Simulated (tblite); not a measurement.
# Geometry relaxation of C$_{5}$H$_{11}$NOSi$_{2}$ (part 1 of 2)

- system: C$_{5}$H$_{11}$NOSi$_{2}$, SMILES N#CC1(C[SiH2]O[SiH3])CC1
- method: GFN2-xTB geometry optimisation, gas phase (tblite 0.8.0)

It belongs to a series of runs on one base structure; here: H on C replaced by CN.

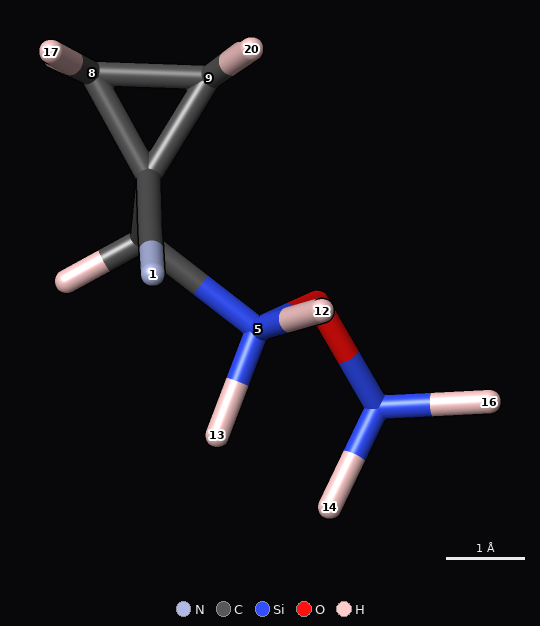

**Figure 1.** The structure as given in the input (stick view, seen at a tilt; atoms are numbered from 1 in the order of the input).

Input
```
{"job": {"kind": "relax", "xc": "GFN2-xTB", "basis": "xTB"}, "charge": 0, "multiplicity": 1}
N     -1.792500    -2.894800     1.054000
C     -1.697800    -1.866000     0.496400
C     -1.551300    -0.580400    -0.187000
C     -0.283200    -0.281500    -0.922300
Si     1.187800    -0.318400     0.251200
O      1.954300     1.181500     0.142000
Si     3.645100     1.116700     0.417100
C     -2.810100    -0.002300    -0.819500
C     -2.265300     0.557200     0.479500
H     -0.358400     0.757400    -1.298000
H     -0.134700    -0.925700    -1.822000
H      0.654900    -0.631200     1.579600
H      2.029300    -1.439900    -0.167400
H      4.236900    -0.183100     0.069800
H      4.340500     2.138500    -0.380400
H      3.866100     1.474400     1.845200
H     -3.710400    -0.669100    -0.762800
H     -2.625300     0.590000    -1.724500
H     -1.840500     1.589500     0.320700
H     -2.850500     0.397700     1.425200
```

The first line tells a small driver script what to run in tblite; the rest is the geometry in Å.

Machine: 1 CPU thread, shared host.

Command:
```bash
OMP_NUM_THREADS=1 python <driver script> task.json out
```

Log
```
step      E/eV     max force
  0    -728.74118    3.495
  1    -728.82430    8.855
  2    -729.11635    1.502
  3    -729.21016    1.067
  4    -729.28330    0.564
  5    -729.33294    0.562
  6    -729.37669    0.526
  7    -729.40905    0.523
  8    -729.43074    0.394
  9    -729.44699    0.327
 10    -729.46259    0.350
 11    -729.47890    0.378
 12    -729.49736    0.346
 13    -729.51758    0.336
 14    -729.53557    0.285
 15    -729.54683    0.183
 16    -729.55375    0.158
 17    -729.56040    0.177
 18    -729.56806    0.211
 19    -729.57546    0.204
 20    -729.58134    0.173
 21    -729.58644    0.190
 22    -729.59253    0.178
 23    -729.60046    0.189
 24    -729.60813    0.177
 25    -729.61310    0.141
 26    -729.61609    0.138
 27    -729.61875    0.121
 28    -729.62214    0.165
 29    -729.62574    0.140
 30    -729.62841    0.117
 31    -729.63006    0.091
 32    -729.63136    0.086
 33    -729.63286    0.120
 34    -729.63470    0.113
 35    -729.63644    0.087
 36    -729.63770    0.085
 37    -729.63865    0.087
 38    -729.63965    0.079
 39    -729.64113    0.079
 40    -729.64256    0.069
 41    -729.64361    0.074
 42    -729.64448    0.077
 43    -729.64536    0.069
 44    -729.64631    0.073
 45    -729.64717    0.067
 46    -729.64783    0.051
 47    -729.64832    0.051
 48    -729.64877    0.050
 49    -729.64922    0.047
 50    -729.64966    0.059
 51    -729.65008    0.051
 52    -729.65046    0.042
 53    -729.65077    0.039
 54    -729.65110    0.046
 55    -729.65154    0.044
 56    -729.65208    0.064
 57    -729.65264    0.070
 58    -729.65315    0.053
 59    -729.65363    0.049
 60    -729.65413    0.049
 61    -729.65468    0.058
 62    -729.65523    0.072
 63    -729.65579    0.061
 64    -729.65634    0.050
 65    -729.65687    0.052
 66    -729.65736    0.044
 67    -729.65781    0.043
 68    -729.65828    0.047
 69    -729.65876    0.056
 70    -729.65925    0.059
 71    -729.65975    0.057
 72    -729.66044    0.054
 73    -729.66108    0.065
 74    -729.66184    0.060
 75    -729.66249    0.058
 76    -729.66311    0.054
 77    -729.66373    0.045
 78    -729.66443    0.067
 79    -729.66516    0.068
 80    -729.66587    0.071
 81    -729.66644    0.055
 82    -729.66691    0.054
 83    -729.66735    0.051
 84    -729.66800    0.060
 85    -729.66858    0.063
 86    -729.66932    0.051
 87    -729.66981    0.044
 88    -729.67014    0.039
 89    -729.67047    0.040
 90    -729.67095    0.053
 91    -729.67157    0.063
 92    -729.67219    0.051
 93    -729.67272    0.051
 94    -729.67320    0.047
 95    -729.67371    0.047
 96    -729.67414    0.089
 97    -729.67464    0.058
 98    -729.67502    0.043
 99    -729.67531    0.023
100    -729.67544    0.032
101    -729.67556    0.031
102    -729.67567    0.030
103    -729.67584    0.038
104    -729.67601    0.100
105    -729.67623    0.081
106    -729.67642    0.068
107    -729.67669    0.027
108    -729.67688    0.030
109    -729.67721    0.067
110    -729.67741    0.031
111    -729.67753    0.025
112    -729.67766    0.027
113    -729.67781    0.032
114    -729.67798    0.025
115    -729.67811    0.028
116    -729.67820    0.028
117    -729.67829    0.031
118    -729.67840    0.024
119    -729.67852    0.031
120    -729.67865    0.028
121    -729.67878    0.028
122    -729.67889    0.023
123    -729.67896    0.018
124    -729.67902    0.016
125    -729.67907    0.022
126    -729.67912    0.023
127    -729.67918    0.020
128    -729.67923    0.019
129    -729.67927    0.016
130    -729.67931    0.015
131    -729.67934    0.014
132    -729.67936    0.013
133    -729.67940    0.015
134    -729.67944    0.017
135    -729.67949    0.016
136    -729.67953    0.019
137    -729.67958    0.019
138    -729.67963    0.018
139    -729.67969    0.019
140    -729.67978    0.020
141    -729.67990    0.026
142    -729.68003    0.034
143    -729.68013    0.024
144    -729.68017    0.022
145    -729.68020    0.013
146    -729.68022    0.017
147    -729.68026    0.013
148    -729.68029    0.018
149    -729.68035    0.017
150    -729.68042    0.019
151    -729.68051    0.022
152    -729.68061    0.025
153    -729.68071    0.026
154    -729.68083    0.030
155    -729.68098    0.035
156    -729.68117    0.034
157    -729.68137    0.034
158    -729.68157    0.041
159    -729.68180    0.047
160    -729.68204    0.036
161    -729.68225    0.041
162    -729.68240    0.029
163    -729.68247    0.054
164    -729.68255    0.019
165    -729.68262    0.016
166    -729.68276    0.029
167    -729.68282    0.024
168    -729.68293    0.019
169    -729.68300    0.017
170    -729.68307    0.018
171    -729.68313    0.021
172    -729.68320    0.033
173    -729.68328    0.017
174    -729.68333    0.025
175    -729.68339    0.015
176    -729.68344    0.014
177    -729.68351    0.020
178    -729.68358    0.021
179    -729.68363    0.024
180    -729.68367    0.022
181    -729.68370    0.017
182    -729.68373    0.011
183    -729.68374    0.008
```

Trajectory as extended XYZ (Å, eV, eV/Å), 11 of the 184 frames kept, from step=0 to step=183
```
20
Properties=species:S:1:pos:R:3:forces:R:3 step=0 energy=-728.74118
N    -1.7925   -2.8948    1.0540    0.2080   3.0660  -1.6650
C    -1.6978   -1.8660    0.4964    0.1720  -1.7540   0.7890
C    -1.5513   -0.5804   -0.1870   -0.6840  -0.9850   0.2360
C    -0.2832   -0.2815   -0.9223    0.5310   0.4530  -0.7050
Si    1.1878   -0.3184    0.2512    0.1830   0.6290  -0.0100
O     1.9543    1.1815    0.1420    1.3980  -1.9660   0.3830
Si    3.6451    1.1167    0.4171   -0.5380   0.7830   0.2870
C    -2.8101   -0.0023   -0.8195   -0.5330  -0.8890   0.6370
C    -2.2653    0.5572    0.4795   -0.7080   1.2090  -0.1020
H    -0.3584    0.7574   -1.2980   -0.0990  -0.4610  -0.0100
H    -0.1347   -0.9257   -1.8220   -0.2560   0.2910   0.7470
H     0.6549   -0.6312    1.5796    0.2830   0.2960   0.0800
H     2.0293   -1.4399   -0.1674    0.1300   0.0640   0.0350
H     4.2369   -0.1831    0.0698   -0.2310   0.1650   0.0970
H     4.3405    2.1385   -0.3804   -0.4490  -0.0820  -0.0740
H     3.8661    1.4744    1.8452   -0.2360  -0.2730  -0.4330
H    -3.7104   -0.6691   -0.7628    0.8190   0.9990  -0.3400
H    -2.6253    0.5900   -1.7245   -0.4930  -0.4910   0.4550
H    -1.8405    1.5895    0.3207   -0.3070  -1.2680   0.7030
H    -2.8505    0.3977    1.4252    0.8090   0.2120  -1.1090
20
Properties=species:S:1:pos:R:3:forces:R:3 step=18 energy=-729.56806
N    -1.7147   -2.7969    0.9353   -0.0120  -0.0080  -0.0410
C    -1.6594   -1.7871    0.3969    0.0440  -0.0880   0.0480
C    -1.5918   -0.5246   -0.2499   -0.0390   0.0130   0.0220
C    -0.2686   -0.2427   -0.9302   -0.1020   0.0150   0.0110
Si    1.1934   -0.4452    0.2699    0.0040  -0.1050   0.0390
O     2.1796    0.8314    0.1287    0.0170   0.0100  -0.0910
Si    3.7432    1.1324    0.4563    0.1310  -0.0070   0.0000
C    -2.8916    0.0000   -0.8189   -0.0250   0.1360   0.0890
C    -2.3315    0.5949    0.4410   -0.1360   0.0250  -0.0650
H    -0.3049    0.7579   -1.3580    0.0110   0.0560  -0.0170
H    -0.1488   -0.9432   -1.7590   -0.0050   0.0100  -0.0430
H     0.8074   -0.4625    1.6719   -0.1340  -0.0530   0.0970
H     1.9630   -1.6253   -0.1103   -0.0340  -0.1340   0.0310
H     4.5073   -0.0877    0.1780   -0.0010   0.1270  -0.0110
H     4.0114    2.2350   -0.4517    0.0730   0.0610  -0.0340
H     3.8660    1.4775    1.8702   -0.0320   0.0190  -0.0070
H    -3.7811   -0.6143   -0.7152    0.1760   0.0690  -0.0930
H    -2.8497    0.5659   -1.7428    0.0330  -0.0720   0.1530
H    -1.8784    1.5783    0.4245   -0.0670  -0.1170  -0.0690
H    -2.8559    0.3669    1.3602    0.0970   0.0430  -0.0200
20
Properties=species:S:1:pos:R:3:forces:R:3 step=37 energy=-729.63865
N    -1.7036   -2.8345    0.8302    0.0000   0.0040   0.0120
C    -1.6512   -1.7886    0.3659   -0.0650  -0.0400   0.0060
C    -1.5899   -0.5021   -0.2356   -0.0290  -0.0230   0.0240
C    -0.2574   -0.2259   -0.9023   -0.0630   0.0270  -0.0040
Si    1.1798   -0.5714    0.3097   -0.0330   0.0010  -0.0410
O     2.3276    0.5415    0.0428    0.0070  -0.0010  -0.0060
Si    3.7854    1.1593    0.4162    0.0160  -0.0090  -0.0450
C    -2.8872    0.0229   -0.8103    0.0010   0.0000  -0.0080
C    -2.3473    0.6082    0.4542    0.0080  -0.0030   0.0000
H    -0.2568    0.8031   -1.2630    0.0530   0.0280   0.0190
H    -0.1749   -0.8680   -1.7840    0.0480   0.0190   0.0310
H     0.7231   -0.4172    1.6912    0.0270   0.0140  -0.0020
H     1.7520   -1.8928    0.0581   -0.0080   0.0130   0.0260
H     4.7928    0.1325    0.1433   -0.0540   0.0420   0.0530
H     3.9119    2.3069   -0.4764   -0.0300   0.0030  -0.0230
H     3.7572    1.5596    1.8221    0.0200  -0.0440  -0.0170
H    -3.7624   -0.6086   -0.7460    0.0270   0.0070  -0.0110
H    -2.8338    0.6012   -1.7204    0.0360   0.0160   0.0020
H    -1.9098    1.5956    0.4217    0.0140  -0.0320  -0.0080
H    -2.8606    0.3890    1.3794    0.0260  -0.0230  -0.0090
20
Properties=species:S:1:pos:R:3:forces:R:3 step=55 energy=-729.65154
N    -1.7619   -2.8574    0.8162   -0.0020   0.0020  -0.0120
C    -1.6820   -1.8166    0.3442   -0.0040   0.0110  -0.0360
C    -1.5890   -0.5247   -0.2428    0.0070   0.0150   0.0380
C    -0.2469   -0.2147   -0.8690    0.0060  -0.0110  -0.0210
Si    1.1748   -0.5956    0.3438    0.0100   0.0010  -0.0130
O     2.3667    0.4414   -0.0137   -0.0050   0.0040   0.0110
Si    3.7682    1.1671    0.3708    0.0160  -0.0330  -0.0210
C    -2.8622    0.0425   -0.8282    0.0180  -0.0210  -0.0140
C    -2.3373    0.5812    0.4622   -0.0260   0.0130   0.0200
H    -0.2399    0.8347   -1.1708    0.0250  -0.0230   0.0090
H    -0.1331   -0.8034   -1.7826    0.0100  -0.0200   0.0020
H     0.7587   -0.3372    1.7215   -0.0090   0.0000   0.0160
H     1.6811   -1.9539    0.1624   -0.0100   0.0140   0.0140
H     4.8395    0.2011    0.1318   -0.0210   0.0320   0.0050
H     3.8027    2.3103   -0.5355    0.0160   0.0080  -0.0010
H     3.7095    1.5592    1.7780    0.0130   0.0050  -0.0170
H    -3.7481   -0.5750   -0.8093   -0.0120   0.0130   0.0110
H    -2.7667    0.6470   -1.7172    0.0010   0.0130  -0.0180
H    -1.8750    1.5569    0.4609   -0.0010  -0.0010   0.0120
H    -2.8643    0.3478    1.3744   -0.0340  -0.0220   0.0160
20
Properties=species:S:1:pos:R:3:forces:R:3 step=73 energy=-729.66108
N    -1.8437   -2.9059    0.6974   -0.0010   0.0020  -0.0190
C    -1.7314   -1.8460    0.2773   -0.0020  -0.0250   0.0010
C    -1.5931   -0.5279   -0.2365   -0.0120  -0.0320  -0.0160
C    -0.2263   -0.2309   -0.8139   -0.0080  -0.0010  -0.0090
Si    1.1762   -0.5889    0.4255    0.0220   0.0060  -0.0130
O     2.3790    0.4075   -0.0070   -0.0020  -0.0080   0.0360
Si    3.7723    1.1826    0.3033    0.0000  -0.0650  -0.0040
C    -2.8287    0.0905   -0.8510    0.0060  -0.0200  -0.0010
C    -2.3657    0.5446    0.4947    0.0220   0.0000   0.0040
H    -0.2037    0.8118   -1.1370    0.0140  -0.0180   0.0100
H    -0.0814   -0.8425   -1.7093   -0.0260   0.0310   0.0000
H     0.7703   -0.2539    1.7901   -0.0090   0.0050   0.0080
H     1.6593   -1.9641    0.3138   -0.0140   0.0390   0.0170
H     4.8567    0.2359    0.0524   -0.0050   0.0180   0.0060
H     3.7570    2.2971   -0.6384    0.0030   0.0190   0.0070
H     3.7425    1.6046    1.7025    0.0280   0.0270  -0.0210
H    -3.7238   -0.5107   -0.9099   -0.0170   0.0130  -0.0130
H    -2.6760    0.7429   -1.6981   -0.0190  -0.0050   0.0080
H    -1.8993    1.5144    0.5834    0.0000  -0.0140   0.0040
H    -2.9454    0.2495    1.3577    0.0190   0.0290  -0.0050
```

Timing: the GFN2-xTB geometry optimisation behind this (20 atoms in its input) took 3.5 s of wall time on one thread of Intel Xeon at 2.5 GHz, with a peak memory of 0.18 GiB. The machine was shared, so the time is rough.
